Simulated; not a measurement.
# ClF5W: molecular dynamics, part 2 of 2

Purpose: to follow the molecule's vibrations and see whether its bonds hold. The start is relaxed first. Runs: 150 steps of 2 fs under a Nosé-Hoover thermostat at 1000 K; 150 steps of 1 fs under a Nosé-Hoover thermostat, set from 300 K to 900 K by a schedule.

RKS PBE-D4/def2-SVP. The steps go on from the part before.

## (9) Frames and traces

One step in 11; energies are changes from step 0:

```csv
time (fs),T (K),potential energy change (meV/atom),conserved energy change (meV/atom)
0.0,300,0.0,0.00
11.0,793,-54.1,-0.11
22.0,481,-81.8,-0.10
33.0,272,-105.6,-0.14
44.0,128,-116.5,-0.16
55.0,70,-118.7,-0.16
66.0,84,-123.0,-0.17
77.0,93,-123.5,-0.16
88.0,213,-127.0,-0.17
99.0,446,-121.1,-0.15
110.0,1039,-107.3,-0.15
121.0,1530,-58.5,-0.11
132.0,1135,4.8,-0.07
143.0,987,11.7,-0.09
150.0,1069,-5.5,-0.12
```

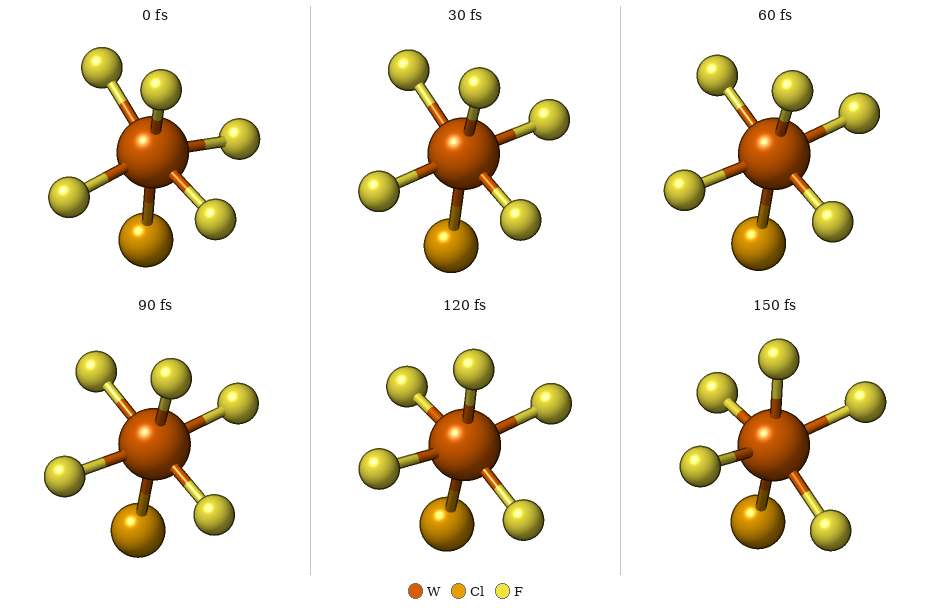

Six frames of the run, seen from a free direction. Sticks join atoms within a bonding distance in each frame.

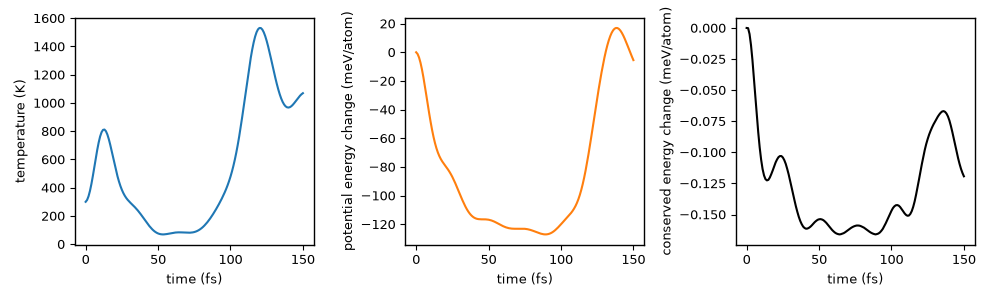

Time series of the run, each on its own scale.

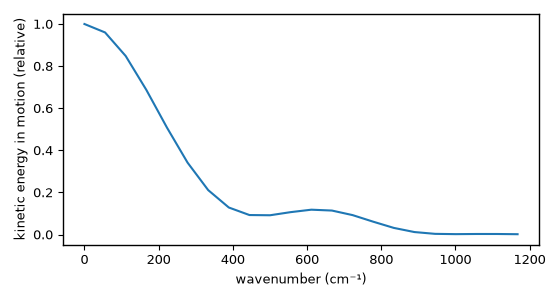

Power spectrum of the mass-weighted velocities; a run of 150 fs resolves no finer than about 440 cm⁻¹.

## (10) Snapshots as a file

Extended XYZ, with forces in eV/Å:

```xyz
7
time_fs=19.0 T=612 dE=-0.5434
W     0.026   -0.001    0.048    0.663    0.572   -1.078
Cl   -0.077    0.048    2.380    0.442   -0.462   -0.551
F     1.843   -0.012   -0.401   -0.100    0.031    0.752
F     0.018    1.881    0.259    0.136   -0.782   -0.681
F    -1.794    0.003   -0.020   -1.281    0.217   -0.206
F    -0.072   -1.860    0.055    0.340    0.009    0.339
F    -0.107   -0.089   -1.882   -0.200    0.415    1.425
7
time_fs=38.0 T=213 dE=-0.7960
W     0.021    0.007    0.049   -0.630   -0.151   -0.434
Cl   -0.069   -0.015    2.376    0.299    0.052   -0.554
F     1.851   -0.024   -0.313   -0.025   -0.023    0.463
F     0.081    1.855    0.085    0.005    0.419   -0.007
F    -1.847   -0.002   -0.021    0.136    0.143    0.121
F     0.004   -1.840    0.089    0.160   -0.527    0.012
F    -0.162   -0.025   -1.829    0.055    0.087    0.399
7
time_fs=56.0 T=72 dE=-0.8344
W     0.014    0.008    0.047   -0.565   -0.469    0.528
Cl   -0.050   -0.032    2.345    0.187    0.185   -0.110
F     1.852   -0.030   -0.235    0.104   -0.004    0.259
F     0.103    1.873    0.025   -0.042   -0.146    0.142
F    -1.861    0.012   -0.009    0.247    0.054    0.198
F     0.044   -1.872    0.100    0.006    0.472   -0.191
F    -0.176    0.004   -1.789    0.061   -0.092   -0.826
7
time_fs=75.0 T=86 dE=-0.8622
W     0.002    0.003    0.048    0.397    0.370   -1.057
Cl   -0.023   -0.029    2.320    0.112    0.167    0.326
F     1.862   -0.033   -0.148   -0.129    0.054    0.100
F     0.109    1.867    0.009   -0.053   -0.090    0.107
F    -1.849    0.028    0.026   -0.414   -0.006    0.076
F     0.069   -1.848    0.079   -0.107   -0.385   -0.204
F    -0.171    0.009   -1.841    0.195   -0.110    0.653
7
time_fs=94.0 T=323 dE=-0.8793
W    -0.006    0.002    0.033   -0.346   -0.573    0.783
Cl    0.023   -0.005    2.322   -0.031   -0.009    0.124
F     1.855   -0.026   -0.022    0.080    0.052   -0.140
F     0.105    1.850    0.011   -0.072    0.375   -0.095
F    -1.890    0.046    0.086    0.565   -0.066   -0.076
F     0.076   -1.869    0.009   -0.208    0.213   -0.063
F    -0.128   -0.008   -1.815    0.013    0.007   -0.535
7
time_fs=112.0 T=1185 dE=-0.7181
W    -0.027   -0.010    0.016    1.275    0.374    1.421
Cl    0.112    0.043    2.346   -0.438   -0.278   -0.329
F     1.844    0.000    0.198   -0.362   -0.086   -0.699
F     0.076    1.876   -0.006   -0.202   -0.754   -0.372
F    -1.873    0.067    0.190   -0.056   -0.115   -0.185
F     0.037   -1.883   -0.148   -0.203    0.530    0.336
F    -0.028   -0.040   -1.845   -0.015    0.329   -0.172
7
time_fs=131.0 T=1177 dE=0.0056
W    -0.043   -0.028    0.012    1.726    0.710    0.099
Cl    0.235    0.109    2.367   -1.532   -0.412    0.230
F     1.769    0.033    0.477    0.543   -0.382   -2.127
F    -0.025    1.813   -0.123   -0.113    0.375   -0.502
F    -1.845    0.082    0.368   -0.329   -0.275   -0.181
F    -0.090   -1.826   -0.401   -0.161   -0.675    0.696
F     0.168   -0.032   -1.935   -0.134    0.660    1.786
7
time_fs=150.0 T=1069 dE=-0.0383
W    -0.033   -0.037    0.015   -0.502    0.230    1.636
Cl    0.239    0.145    2.401   -0.985   -0.258   -0.292
F     1.770    0.007    0.440    0.672   -0.368   -1.515
F    -0.160    1.784   -0.322   -0.206    0.161    0.555
F    -1.848    0.052    0.519    0.723   -0.313   -0.676
F    -0.257   -1.828   -0.548   -0.043    0.605    1.094
F     0.371    0.077   -1.792    0.342   -0.057   -0.802
```

Reading of run 2. Under a schedule from 300 to 900 K over 150 fs, the atoms average 1007 K over the last tenth of the run. Such a rate, of order 10^16 K/s, is far beyond any furnace or quench. The conserved energy strays from its start by at most 0.17 meV/atom, 0.3 % of the mean kinetic energy, which is good for a step of 1 fs. No bond forms or breaks.

## (11) Results

What follows sums up all 2 parts.

```
                                     quantity                                     value
                      relaxation of the start                   3 moves, 0.087 eV lower
                                run 1: length                         150 steps of 2 fs
      run 1: temperature, first and last step                           1000 and 1296 K
              run 1: temperature, second half            mean 994 K, from 539 to 1643 K
         run 1: potential energy, second half  +101 meV/atom from this run's first step
run 1: largest change of the conserved energy                             3.25 meV/atom
                run 1: bonds formed or broken                                         0
                                run 2: length                         150 steps of 1 fs
      run 2: temperature, first and last step                            300 and 1069 K
              run 2: temperature, second half             mean 813 K, from 86 to 1531 K
         run 2: potential energy, second half   -71 meV/atom from this run's first step
run 2: largest change of the conserved energy                             0.17 meV/atom
                run 2: bonds formed or broken                                         0
```

What this shows: Mean temperatures of the second halves: 994 K, 813 K. No bond formed or broke in any run. Averages from a run of 150 fs with 7 atoms are rough.

Wall times with 7 atoms in the input: PBE-D4/def2-SVP relaxation, 16 s; PBE-D4/def2-SVP dynamics (2 runs), 8.1 to 8.6 min each. They ran on 2 threads of Arm Neoverse V1. Launch command: `dft run input.yaml --threads 2 --pin off --max-ram 3072MiB --backend cpu --events-out ev --progress --plain --runs-dir out`. The times give a sense of scale, and aren't a controlled comparison. The hosts were shared, so the times are rough. The program was a development build.
